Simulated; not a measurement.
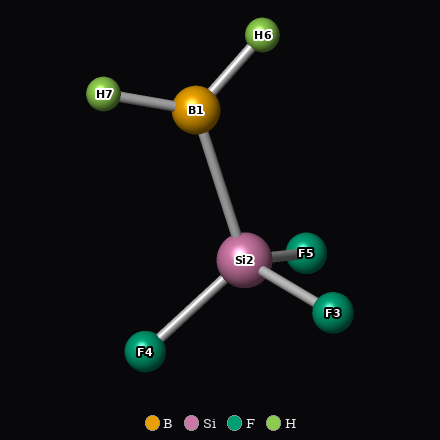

The system is BF₃H₂Si (SMILES B[Si](F)(F)F) with the probe CO; the picture shows it without the atoms that are moved over the map. The probe is moved over a plane parallel to the molecule's main plane, 4.13 Å above it. The first coordinate is: x of the probe's C atom; the second: y of the probe's C atom. Nothing is relaxed (molecule and probe rigid, the probe upright with C nearest the plane). Grid: 17 × 13 points. Points are written as (first, second). Energies: cm⁻¹, counted from the lowest grid point. The calculation used RKS PBE-D4/def2-SVPD.

Range: x of the probe's C atom from −3.84 to 3.84 Å; y of the probe's C atom from −2.88 to 2.88 Å.

Q: What landscape does the calculation give?

A: The lowest grid point is at (−1.44 Å, −0.96 Å). The highest grid point, (0.96 Å, 0.00 Å), lies 1010 cm⁻¹ above the lowest. Fitted over the points near the minimum, the curvatures are about 0.013 and 0.032 eV/Å² along the soft and the stiff direction.

```
y of the probe's C atom ↓, x of the probe's C atom →  −3.36  −2.40  −1.44  −0.48  0.48  1.44  2.40  3.36
                                                2.88    306    258    225    221   252   299   349   391
                                                2.40    259    197    154    153   206   267   322   374
                                                1.92    207    137     86     98   199   265   301   356
                                                1.44    159     90     37     86   288   338   298   339
                                                0.96    121     64     15    136   506   508   319   326
                                                0.48     99     56     15    219   781   717   354   317
                                                0.00     94     56     17    264   927   825   372   315
                                               −0.48    106     59      9    229   820   745   359   318
                                               −0.96    127     60      0    145   552   543   327   326
                                               −1.44    158     74     13     84   315   360   302   339
                                               −1.92    200    114     57     84   204   272   302   355
                                               −2.40    247    172    124    132   197   263   320   373
                                               −2.88    293    235    198    199   238   292   346   390
```

The table holds every second grid line.

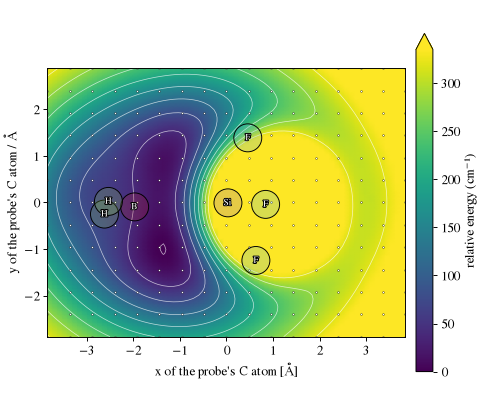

Drawn: a smooth colour map with a few white contour lines, dots at the grid points, labelled circles for the molecule's atoms, projected on the plane, one colour for all values above the top of the scale. Between grid points the surface is interpolated.

The whole map (221 points run) took 29 min on 1 thread of Arm Neoverse V2 (shared host).
